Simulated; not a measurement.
# SiH3F3: molecular dynamics (part 1 of 3)

SiH3F3, computed with RKS CAM-B3LYP-D4/cc-pVDZ.

It belongs to a series of runs on one base structure; here: dynamics from the highest image of the converged band. Figures and captions count atoms from 1; the log counts them from 0 in places.

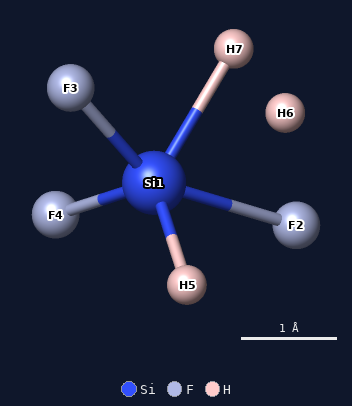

Fig. 1: The starting structure (ball-and-stick view, seen at a tilt; atoms are numbered from 1 in the order of the input).

The input
```yaml
crystal:
  periodic: [false, false, false]
  atoms:
    - { symbol: Si, position_ang: [-0.071234, 0.35503, -0.2308] }
    - { symbol: F, position_ang: [1.140515, -0.353966, 1.043141] }
    - { symbol: F, position_ang: [-1.182521, 0.236679, -1.435133] }
    - { symbol: F, position_ang: [-0.867401, 1.196353, 0.905478] }
    - { symbol: H, position_ang: [1.04046, 1.012843, -0.931278] }
    - { symbol: H, position_ang: [0.343324, -1.160392, 0.638505] }
    - { symbol: H, position_ang: [-0.403142, -1.286548, 0.010088] }
basis:
  gaussian: { orbitals: cc-pVDZ }
hamiltonian:
  xc: cam_b3lyp
  dispersion: d4
md:
  timestep: 0.5
  n_steps: 200
  ensemble: nve
  temperature: 300.0
  initial_velocities: maxwell_boltzmann
  seed: 3650
```

Launch command:
```bash
dft run input.yaml --threads 2 --pin off --max-ram 3072MiB --backend cpu --events-out ev --progress --plain --runs-dir out
```

What the program printed
```
Engine: dft, aarch64-unknown-linux-gnu
Functional definition: CAM-B3LYP
  parameter alpha = 0.19
  parameter beta = 0.46
  parameter omega = 0.33/bohr
  parameter ac = 0.81
  exchange = (1 - alpha - beta)*b88_x + beta*b88_x_sr(omega) + alpha*exact_x + beta*exact_x_lr(omega)
  correlation = (1 - ac)*vwn5_c + ac*lyp_c
778 factors; integrals over basis functions are off by at most 4.5e-4 eV
228 factors; integrals over basis functions are off by at most 9.8e-7 eV
mean field evaluation 1: about -16073.3871 eV, gradient 4.8e1 eV
mean field evaluation 2: about -16070.9082 eV, gradient 6.5e1 eV
mean field evaluation 4: about -16077.0108 eV, gradient 1.6e0 eV
mean field evaluation 8: about -16077.0324 eV, gradient 3.3e-2 eV
mean field -16077.03237841 eV, -590.8200425026 hartree, gradient 1.3e-5 eV, S^2 0.000000; 0 other end points of the search recorded, 0 dependent functions left out
the calculation of the forces begins
reference -16077.03247144 eV, -590.8200459215 hartree; 22, 22 occupied and 53, 53 virtual orbitals, 778 factors
md step     0: t =     0.00 fs  T =   300.0 K  F+E_penalty+E_count = -16077.10839097 eV  E_kin = 0.193890 eV  conserved = -16076.91450097 eV  (25 SCF iters)
these checks for a lower state are left out or cut short: starts, cluster_reference, orbital_swaps, neighbouring_geometries, increment
778 factors; integrals over basis functions are off by at most 4.4e-4 eV
228 factors; integrals over basis functions are off by at most 9.9e-7 eV
mean field evaluation 16: about -16077.0127 eV, gradient 4.9e-1 eV
mean field -16077.03113596 eV, -590.8199968434 hartree, gradient 8.5e-5 eV, S^2 0.000000; 0 other end points of the search recorded, 0 dependent functions left out
the calculation of the forces begins
reference -16077.03122899 eV, -590.8200002623 hartree; 22, 22 occupied and 53, 53 virtual orbitals, 778 factors
md step     1: t =     0.50 fs  T =   298.1 K  F+E_penalty+E_count = -16077.10715308 eV  E_kin = 0.192655 eV  conserved = -16076.91449760 eV  (26 SCF iters)
[... from here on the SCF iterations and repeated set-up lines of each step are left out, up to the last step ...]
md step     2: t =     1.00 fs  T =   292.2 K  F+E_penalty+E_count = -16077.10332880 eV  E_kin = 0.188846 eV  conserved = -16076.91448294 eV  (26 SCF iters)
md step     3: t =     1.50 fs  T =   282.7 K  F+E_penalty+E_count = -16077.09716321 eV  E_kin = 0.182704 eV  conserved = -16076.91445904 eV  (26 SCF iters)
md step     4: t =     2.00 fs  T =   270.2 K  F+E_penalty+E_count = -16077.08904866 eV  E_kin = 0.174620 eV  conserved = -16076.91442884 eV  (26 SCF iters)
md step     5: t =     2.50 fs  T =   255.4 K  F+E_penalty+E_count = -16077.07947350 eV  E_kin = 0.165077 eV  conserved = -16076.91439676 eV  (26 SCF iters)
md step     6: t =     3.00 fs  T =   239.2 K  F+E_penalty+E_count = -16077.06895561 eV  E_kin = 0.154589 eV  conserved = -16076.91436685 eV  (25 SCF iters)
md step     7: t =     3.50 fs  T =   222.2 K  F+E_penalty+E_count = -16077.05797800 eV  E_kin = 0.143636 eV  conserved = -16076.91434234 eV  (23 SCF iters)
md step     8: t =     4.00 fs  T =   205.2 K  F+E_penalty+E_count = -16077.04693882 eV  E_kin = 0.132614 eV  conserved = -16076.91432479 eV  (24 SCF iters)
md step     9: t =     4.50 fs  T =   188.5 K  F+E_penalty+E_count = -16077.03612683 eV  E_kin = 0.121813 eV  conserved = -16076.91431400 eV  (25 SCF iters)
md step    10: t =     5.00 fs  T =   172.4 K  F+E_penalty+E_count = -16077.02572475 eV  E_kin = 0.111417 eV  conserved = -16076.91430782 eV  (25 SCF iters)
md step    11: t =     5.50 fs  T =   157.1 K  F+E_penalty+E_count = -16077.01583743 eV  E_kin = 0.101534 eV  conserved = -16076.91430380 eV  (25 SCF iters)
md step    12: t =     6.00 fs  T =   142.7 K  F+E_penalty+E_count = -16077.00653165 eV  E_kin = 0.092232 eV  conserved = -16076.91429946 eV  (24 SCF iters)
md step    13: t =     6.50 fs  T =   129.3 K  F+E_penalty+E_count = -16076.99787690 eV  E_kin = 0.083584 eV  conserved = -16076.91429244 eV  (24 SCF iters)
md step    14: t =     7.00 fs  T =   117.1 K  F+E_penalty+E_count = -16076.98997883 eV  E_kin = 0.075697 eV  conserved = -16076.91428179 eV  (26 SCF iters)
md step    15: t =     7.50 fs  T =   106.3 K  F+E_penalty+E_count = -16076.98299692 eV  E_kin = 0.068729 eV  conserved = -16076.91426754 eV  (26 SCF iters)
md step    16: t =     8.00 fs  T =    97.3 K  F+E_penalty+E_count = -16076.97714603 eV  E_kin = 0.062896 eV  conserved = -16076.91424999 eV  (26 SCF iters)
md step    17: t =     8.50 fs  T =    90.4 K  F+E_penalty+E_count = -16076.97268708 eV  E_kin = 0.058455 eV  conserved = -16076.91423173 eV  (26 SCF iters)
md step    18: t =     9.00 fs  T =    86.2 K  F+E_penalty+E_count = -16076.96990151 eV  E_kin = 0.055688 eV  conserved = -16076.91421372 eV  (26 SCF iters)
md step    19: t =     9.50 fs  T =    84.9 K  F+E_penalty+E_count = -16076.96906668 eV  E_kin = 0.054869 eV  conserved = -16076.91419797 eV  (25 SCF iters)
md step    20: t =    10.00 fs  T =    87.0 K  F+E_penalty+E_count = -16076.97042593 eV  E_kin = 0.056240 eV  conserved = -16076.91418616 eV  (26 SCF iters)
md step    21: t =    10.50 fs  T =    92.8 K  F+E_penalty+E_count = -16076.97416213 eV  E_kin = 0.059982 eV  conserved = -16076.91417965 eV  (26 SCF iters)
md step    22: t =    11.00 fs  T =   102.4 K  F+E_penalty+E_count = -16076.98037596 eV  E_kin = 0.066197 eV  conserved = -16076.91417940 eV  (26 SCF iters)
md step    23: t =    11.50 fs  T =   115.9 K  F+E_penalty+E_count = -16076.98907107 eV  E_kin = 0.074885 eV  conserved = -16076.91418590 eV  (26 SCF iters)
md step    24: t =    12.00 fs  T =   133.0 K  F+E_penalty+E_count = -16077.00014674 eV  E_kin = 0.085947 eV  conserved = -16076.91419925 eV  (26 SCF iters)
md step    25: t =    12.50 fs  T =   153.5 K  F+E_penalty+E_count = -16077.01339790 eV  E_kin = 0.099179 eV  conserved = -16076.91421918 eV  (26 SCF iters)
md step    26: t =    13.00 fs  T =   176.8 K  F+E_penalty+E_count = -16077.02852118 eV  E_kin = 0.114276 eV  conserved = -16076.91424523 eV  (26 SCF iters)
md step    27: t =    13.50 fs  T =   202.5 K  F+E_penalty+E_count = -16077.04512531 eV  E_kin = 0.130848 eV  conserved = -16076.91427683 eV  (26 SCF iters)
md step    28: t =    14.00 fs  T =   229.7 K  F+E_penalty+E_count = -16077.06274432 eV  E_kin = 0.148431 eV  conserved = -16076.91431328 eV  (26 SCF iters)
md step    29: t =    14.50 fs  T =   257.6 K  F+E_penalty+E_count = -16077.08085354 eV  E_kin = 0.166501 eV  conserved = -16076.91435290 eV  (26 SCF iters)
md step    30: t =    15.00 fs  T =   285.5 K  F+E_penalty+E_count = -16077.09889548 eV  E_kin = 0.184501 eV  conserved = -16076.91439465 eV  (25 SCF iters)
md step    31: t =    15.50 fs  T =   312.4 K  F+E_penalty+E_count = -16077.11631573 eV  E_kin = 0.201882 eV  conserved = -16076.91443396 eV  (25 SCF iters)
md step    32: t =    16.00 fs  T =   337.6 K  F+E_penalty+E_count = -16077.13263083 eV  E_kin = 0.218166 eV  conserved = -16076.91446460 eV  (26 SCF iters)
md step    33: t =    16.50 fs  T =   360.6 K  F+E_penalty+E_count = -16077.14752528 eV  E_kin = 0.233048 eV  conserved = -16076.91447740 eV  (25 SCF iters)
md step    34: t =    17.00 fs  T =   381.4 K  F+E_penalty+E_count = -16077.16097533 eV  E_kin = 0.246511 eV  conserved = -16076.91446477 eV  (26 SCF iters)
md step    35: t =    17.50 fs  T =   400.6 K  F+E_penalty+E_count = -16077.17335078 eV  E_kin = 0.258926 eV  conserved = -16076.91442449 eV  (26 SCF iters)
md step    36: t =    18.00 fs  T =   419.4 K  F+E_penalty+E_count = -16077.18542305 eV  E_kin = 0.271058 eV  conserved = -16076.91436548 eV  (26 SCF iters)
md step    37: t =    18.50 fs  T =   439.3 K  F+E_penalty+E_count = -16077.19820051 eV  E_kin = 0.283890 eV  conserved = -16076.91431031 eV  (26 SCF iters)
md step    38: t =    19.00 fs  T =   461.5 K  F+E_penalty+E_count = -16077.21257804 eV  E_kin = 0.298291 eV  conserved = -16076.91428669 eV  (26 SCF iters)
md step    39: t =    19.50 fs  T =   486.8 K  F+E_penalty+E_count = -16077.22892678 eV  E_kin = 0.314615 eV  conserved = -16076.91431196 eV  (25 SCF iters)
md step    40: t =    20.00 fs  T =   514.4 K  F+E_penalty+E_count = -16077.24685329 eV  E_kin = 0.332474 eV  conserved = -16076.91437957 eV  (25 SCF iters)
md step    41: t =    20.50 fs  T =   542.9 K  F+E_penalty+E_count = -16077.26531911 eV  E_kin = 0.350859 eV  conserved = -16076.91445982 eV  (26 SCF iters)
md step    42: t =    21.00 fs  T =   570.3 K  F+E_penalty+E_count = -16077.28310563 eV  E_kin = 0.368591 eV  conserved = -16076.91451496 eV  (26 SCF iters, 3 dispersion substeps)
md step    43: t =    21.50 fs  T =   595.5 K  F+E_penalty+E_count = -16077.29939031 eV  E_kin = 0.384871 eV  conserved = -16076.91451969 eV  (25 SCF iters, 3 dispersion substeps)
md step    44: t =    22.00 fs  T =   618.4 K  F+E_penalty+E_count = -16077.31413515 eV  E_kin = 0.399663 eV  conserved = -16076.91447226 eV  (26 SCF iters, 3 dispersion substeps)
md step    45: t =    22.50 fs  T =   640.1 K  F+E_penalty+E_count = -16077.32811536 eV  E_kin = 0.413723 eV  conserved = -16076.91439231 eV  (26 SCF iters, 3 dispersion substeps)
md step    46: t =    23.00 fs  T =   662.7 K  F+E_penalty+E_count = -16077.34261245 eV  E_kin = 0.428301 eV  conserved = -16076.91431158 eV  (26 SCF iters, 3 dispersion substeps)
md step    47: t =    23.50 fs  T =   688.0 K  F+E_penalty+E_count = -16077.35892055 eV  E_kin = 0.444660 eV  conserved = -16076.91426088 eV  (26 SCF iters, 3 dispersion substeps)
md step    48: t =    24.00 fs  T =   717.3 K  F+E_penalty+E_count = -16077.37785263 eV  E_kin = 0.463590 eV  conserved = -16076.91426243 eV  (26 SCF iters, 3 dispersion substeps)
md step    49: t =    24.50 fs  T =   750.5 K  F+E_penalty+E_count = -16077.39938987 eV  E_kin = 0.485067 eV  conserved = -16076.91432261 eV  (26 SCF iters, 3 dispersion substeps)
md step    50: t =    25.00 fs  T =   786.3 K  F+E_penalty+E_count = -16077.42258314 eV  E_kin = 0.508155 eV  conserved = -16076.91442843 eV  (26 SCF iters, 3 dispersion substeps)
md step    51: t =    25.50 fs  T =   822.0 K  F+E_penalty+E_count = -16077.44577126 eV  E_kin = 0.531226 eV  conserved = -16076.91454484 eV  (26 SCF iters, 3 dispersion substeps)
md step    52: t =    26.00 fs  T =   854.9 K  F+E_penalty+E_count = -16077.46713500 eV  E_kin = 0.552513 eV  conserved = -16076.91462218 eV  (26 SCF iters, 3 dispersion substeps)
md step    53: t =    26.50 fs  T =   883.3 K  F+E_penalty+E_count = -16077.48547585 eV  E_kin = 0.570863 eV  conserved = -16076.91461296 eV  (26 SCF iters, 3 dispersion substeps)
md step    54: t =    27.00 fs  T =   907.4 K  F+E_penalty+E_count = -16077.50092781 eV  E_kin = 0.586425 eV  conserved = -16076.91450296 eV  (27 SCF iters, 3 dispersion substeps)
md step    55: t =    27.50 fs  T =   929.6 K  F+E_penalty+E_count = -16077.51514266 eV  E_kin = 0.600807 eV  conserved = -16076.91433579 eV  (26 SCF iters, 3 dispersion substeps)
md step    56: t =    28.00 fs  T =   953.8 K  F+E_penalty+E_count = -16077.53061082 eV  E_kin = 0.616409 eV  conserved = -16076.91420172 eV  (26 SCF iters, 3 dispersion substeps)
md step    57: t =    28.50 fs  T =   982.7 K  F+E_penalty+E_count = -16077.54931692 eV  E_kin = 0.635137 eV  conserved = -16076.91418039 eV  (26 SCF iters, 3 dispersion substeps)
md step    58: t =    29.00 fs  T =  1017.0 K  F+E_penalty+E_count = -16077.57157192 eV  E_kin = 0.657292 eV  conserved = -16076.91427970 eV  (26 SCF iters, 3 dispersion substeps)
md step    59: t =    29.50 fs  T =  1054.4 K  F+E_penalty+E_count = -16077.59590556 eV  E_kin = 0.681477 eV  conserved = -16076.91442863 eV  (26 SCF iters, 3 dispersion substeps)
md step    60: t =    30.00 fs  T =  1091.7 K  F+E_penalty+E_count = -16077.62011581 eV  E_kin = 0.705583 eV  conserved = -16076.91453312 eV  (29 SCF iters, 3 dispersion substeps)
md step    61: t =    30.50 fs  T =  1126.6 K  F+E_penalty+E_count = -16077.64267143 eV  E_kin = 0.728131 eV  conserved = -16076.91454017 eV  (29 SCF iters, 3 dispersion substeps)
md step    62: t =    31.00 fs  T =  1159.0 K  F+E_penalty+E_count = -16077.66352339 eV  E_kin = 0.749064 eV  conserved = -16076.91445964 eV  (29 SCF iters, 3 dispersion substeps)
md step    63: t =    31.50 fs  T =  1190.8 K  F+E_penalty+E_count = -16077.68397114 eV  E_kin = 0.769627 eV  conserved = -16076.91434418 eV  (26 SCF iters, 3 dispersion substeps)
md step    64: t =    32.00 fs  T =  1224.8 K  F+E_penalty+E_count = -16077.70585976 eV  E_kin = 0.791605 eV  conserved = -16076.91425508 eV  (27 SCF iters, 3 dispersion substeps)
md step    65: t =    32.50 fs  T =  1263.2 K  F+E_penalty+E_count = -16077.73061715 eV  E_kin = 0.816380 eV  conserved = -16076.91423676 eV  (26 SCF iters, 3 dispersion substeps)
md step    66: t =    33.00 fs  T =  1306.3 K  F+E_penalty+E_count = -16077.75853822 eV  E_kin = 0.844233 eV  conserved = -16076.91430528 eV  (27 SCF iters, 3 dispersion substeps)
md step    67: t =    33.50 fs  T =  1352.4 K  F+E_penalty+E_count = -16077.78853124 eV  E_kin = 0.874088 eV  conserved = -16076.91444295 eV  (27 SCF iters, 3 dispersion substeps)
md step    68: t =    34.00 fs  T =  1398.4 K  F+E_penalty+E_count = -16077.81840792 eV  E_kin = 0.903808 eV  conserved = -16076.91460022 eV  (27 SCF iters, 3 dispersion substeps)
md step    69: t =    34.50 fs  T =  1440.5 K  F+E_penalty+E_count = -16077.84568158 eV  E_kin = 0.930975 eV  conserved = -16076.91470683 eV  (27 SCF iters, 3 dispersion substeps)
md step    70: t =    35.00 fs  T =  1476.1 K  F+E_penalty+E_count = -16077.86867217 eV  E_kin = 0.953972 eV  conserved = -16076.91469976 eV  (27 SCF iters, 3 dispersion substeps)
md step    71: t =    35.50 fs  T =  1505.3 K  F+E_penalty+E_count = -16077.88746339 eV  E_kin = 0.972898 eV  conserved = -16076.91456535 eV  (27 SCF iters, 3 dispersion substeps)
md step    72: t =    36.00 fs  T =  1531.3 K  F+E_penalty+E_count = -16077.90407787 eV  E_kin = 0.989710 eV  conserved = -16076.91436774 eV  (27 SCF iters, 3 dispersion substeps)
md step    73: t =    36.50 fs  T =  1558.5 K  F+E_penalty+E_count = -16077.92147309 eV  E_kin = 1.007246 eV  conserved = -16076.91422659 eV  (27 SCF iters, 3 dispersion substeps)
md step    74: t =    37.00 fs  T =  1589.8 K  F+E_penalty+E_count = -16077.94174899 eV  E_kin = 1.027514 eV  conserved = -16076.91423492 eV  (27 SCF iters, 3 dispersion substeps)
md step    75: t =    37.50 fs  T =  1625.2 K  F+E_penalty+E_count = -16077.96477558 eV  E_kin = 1.050391 eV  conserved = -16076.91438445 eV  (27 SCF iters, 3 dispersion substeps)
md step    76: t =    38.00 fs  T =  1661.4 K  F+E_penalty+E_count = -16077.98831090 eV  E_kin = 1.073736 eV  conserved = -16076.91457475 eV  (27 SCF iters, 3 dispersion substeps)
md step    77: t =    38.50 fs  T =  1693.9 K  F+E_penalty+E_count = -16078.00948670 eV  E_kin = 1.094792 eV  conserved = -16076.91469434 eV  (27 SCF iters, 3 dispersion substeps)
md step    78: t =    39.00 fs  T =  1720.2 K  F+E_penalty+E_count = -16078.02648651 eV  E_kin = 1.111792 eV  conserved = -16076.91469420 eV  (27 SCF iters, 3 dispersion substeps)
md step    79: t =    39.50 fs  T =  1740.2 K  F+E_penalty+E_count = -16078.03932223 eV  E_kin = 1.124724 eV  conserved = -16076.91459868 eV  (26 SCF iters, 3 dispersion substeps)
md step    80: t =    40.00 fs  T =  1756.2 K  F+E_penalty+E_count = -16078.04949196 eV  E_kin = 1.135020 eV  conserved = -16076.91447213 eV  (27 SCF iters, 3 dispersion substeps)
md step    81: t =    40.50 fs  T =  1771.0 K  F+E_penalty+E_count = -16078.05899249 eV  E_kin = 1.144613 eV  conserved = -16076.91437917 eV  (27 SCF iters, 3 dispersion substeps)
md step    82: t =    41.00 fs  T =  1787.0 K  F+E_penalty+E_count = -16078.06929377 eV  E_kin = 1.154932 eV  conserved = -16076.91436160 eV  (26 SCF iters, 3 dispersion substeps)
md step    83: t =    41.50 fs  T =  1804.5 K  F+E_penalty+E_count = -16078.08067213 eV  E_kin = 1.166245 eV  conserved = -16076.91442705 eV  (27 SCF iters, 3 dispersion substeps)
md step    84: t =    42.00 fs  T =  1822.0 K  F+E_penalty+E_count = -16078.09208534 eV  E_kin = 1.177537 eV  conserved = -16076.91454814 eV  (27 SCF iters, 3 dispersion substeps)
md step    85: t =    42.50 fs  T =  1836.5 K  F+E_penalty+E_count = -16078.10162247 eV  E_kin = 1.186956 eV  conserved = -16076.91466643 eV  (27 SCF iters, 3 dispersion substeps)
md step    86: t =    43.00 fs  T =  1845.5 K  F+E_penalty+E_count = -16078.10744074 eV  E_kin = 1.192731 eV  conserved = -16076.91471002 eV  (27 SCF iters, 3 dispersion substeps)
md step    87: t =    43.50 fs  T =  1847.8 K  F+E_penalty+E_count = -16078.10888377 eV  E_kin = 1.194254 eV  conserved = -16076.91463019 eV  (29 SCF iters, 3 dispersion substeps)
md step    88: t =    44.00 fs  T =  1845.5 K  F+E_penalty+E_count = -16078.10720125 eV  E_kin = 1.192757 eV  conserved = -16076.91444474 eV  (26 SCF iters, 3 dispersion substeps)
md step    89: t =    44.50 fs  T =  1842.8 K  F+E_penalty+E_count = -16078.10522778 eV  E_kin = 1.190976 eV  conserved = -16076.91425176 eV  (26 SCF iters, 3 dispersion substeps)
md step    90: t =    45.00 fs  T =  1843.9 K  F+E_penalty+E_count = -16078.10588092 eV  E_kin = 1.191707 eV  conserved = -16076.91417410 eV  (26 SCF iters, 3 dispersion substeps)
md step    91: t =    45.50 fs  T =  1850.6 K  F+E_penalty+E_count = -16078.11032684 eV  E_kin = 1.196062 eV  conserved = -16076.91426485 eV  (26 SCF iters, 3 dispersion substeps)
```

The CAM-B3LYP-D4/cc-pVDZ dynamics run behind this (7 atoms in its input) took 4.6 min (wall time) on 2 threads of Arm Neoverse V1, with a peak memory of 0.18 GiB. The host was shared with other jobs. The program was a development build.
